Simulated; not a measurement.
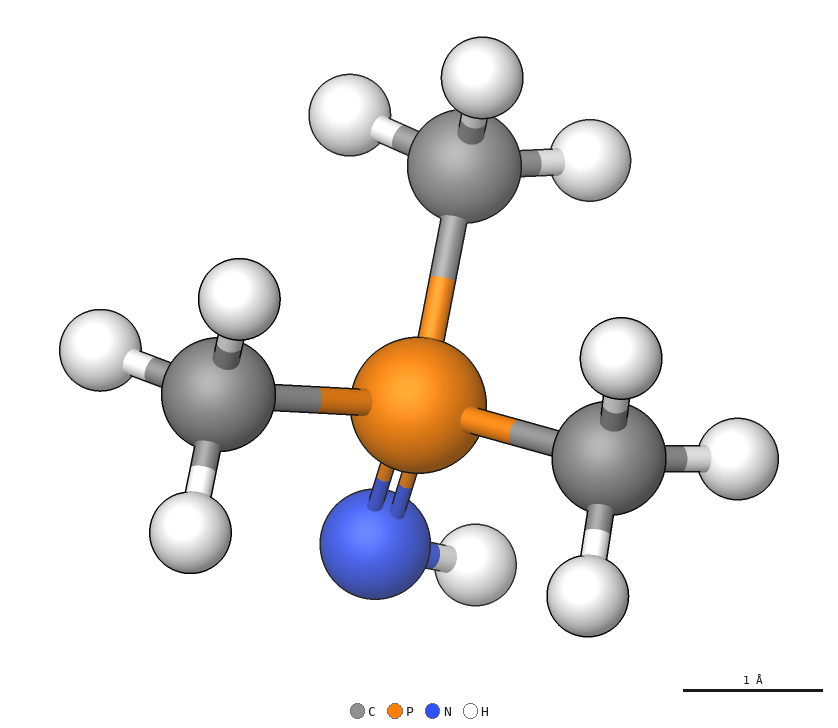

The structure as it stands in the input.

Input file:

```yaml
crystal:
  periodic: [false, false, false]
  atoms:
    - {symbol: C, position_ang: [-1.617433, 0.188433, 0.316846]}
    - {symbol: P, position_ang: [0.100232, 0.341649, -0.267122]}
    - {symbol: C, position_ang: [1.053885, 0.151906, 1.272184]}
    - {symbol: C, position_ang: [0.407931, -1.175284, -1.185492]}
    - {symbol: N, position_ang: [0.450247, 1.538290, -1.200033]}
    - {symbol: H, position_ang: [-1.860891, 1.052568, 0.938943]}
    - {symbol: H, position_ang: [-1.778512, -0.722376, 0.898161]}
    - {symbol: H, position_ang: [-2.281886, 0.191283, -0.548771]}
    - {symbol: H, position_ang: [0.869222, 1.015696, 1.914657]}
    - {symbol: H, position_ang: [2.116333, 0.130282, 1.024122]}
    - {symbol: H, position_ang: [0.787114, -0.757018, 1.816367]}
    - {symbol: H, position_ang: [0.183362, -2.059367, -0.586869]}
    - {symbol: H, position_ang: [1.455242, -1.192268, -1.489239]}
    - {symbol: H, position_ang: [-0.211552, -1.171020, -2.083065]}
    - {symbol: H, position_ang: [0.326715, 2.467206, -0.820698]}
basis:
  gaussian: {orbitals: "6-31G*"}
hamiltonian: {xc: {name: revPBE}}
md: {timestep: 1 fs, n_steps: 50, ensemble: nvt_nose_hoover, temperature: 500, initial_velocities: maxwell_boltzmann, seed: 175}
```

Command:

```sh
dft run in.yaml --threads 4 --pin off --events-out ev --progress --plain --max-ram 10444MiB
```

What the program printed (its end):

```
mean field -14048.38815327 eV, -516.2687422933 hartree, gradient 2.6e-5 eV, S^2 0.000000; 1 other end points of the search recorded, 0 dependent functions left out
the calculation of the forces begins
reference -14048.38818419 eV, -516.2687434295 hartree; 25, 25 occupied and 74, 74 virtual orbitals, 1339 factors
md step    50: t =    50.00 fs  T =   239.5 K  F+E_penalty+E_count = -14048.38815327 eV  E_kin = 0.402391 eV  conserved = -14048.03469521 eV  (31 SCF iters)
Total energy: -14048.38818419 eV, -516.2687434295 hartree
Atom 0 at    -1.614824     0.230933     0.453662 Å, force    -1.496979     0.400768    -1.131463 eV/Å
Atom 1 at     0.097106     0.325539    -0.266881 Å, force    -0.753086     2.439360    -1.575587 eV/Å
Atom 2 at     0.975180     0.099608     1.290334 Å, force     2.558665     0.166463     0.053194 eV/Å
Atom 3 at     0.491806    -1.159308    -1.189127 Å, force     0.903118    -0.250280    -2.037169 eV/Å
Atom 4 at     0.426775     1.556043    -1.347149 Å, force    -0.487048    -0.457869     1.991384 eV/Å
Atom 5 at    -1.765214     1.188054     1.012492 Å, force     0.146534    -0.611878     0.297521 eV/Å
Atom 6 at    -1.853015    -0.695436     1.056764 Å, force     0.152878     0.829926    -0.334324 eV/Å
Atom 7 at    -2.373548     0.365250    -0.399283 Å, force     0.789911    -0.572703     0.824530 eV/Å
Atom 8 at     0.776321     0.894421     2.046397 Å, force    -0.073936    -0.541001    -0.213564 eV/Å
Atom 9 at     2.116794     0.085576     1.067756 Å, force    -1.493669     0.029569     0.452447 eV/Å
Atom 10 at     0.677220    -0.914148     1.581341 Å, force     0.075280    -0.082817     0.780702 eV/Å
Atom 11 at     0.188201    -2.147107    -0.801278 Å, force    -0.443109     0.220313    -0.162630 eV/Å
Atom 12 at     1.601462    -1.158629    -1.143035 Å, force    -0.052407    -0.142332    -0.167751 eV/Å
Atom 13 at     0.258076    -0.956826    -2.316785 Å, force     0.020205    -0.592599     1.839756 eV/Å
Atom 14 at     0.308392     2.468568    -0.807070 Å, force     0.153644    -0.834919    -0.617045 eV/Å
Dipole moment:    -0.128616    -0.452400     0.619541 e Å
```

The calculation finished and met its thresholds.

The run behind this (15 atoms in its input) took 56 s of wall time on 4 threads of Intel Xeon. The host was shared, so the time is rough. The program was a development build.
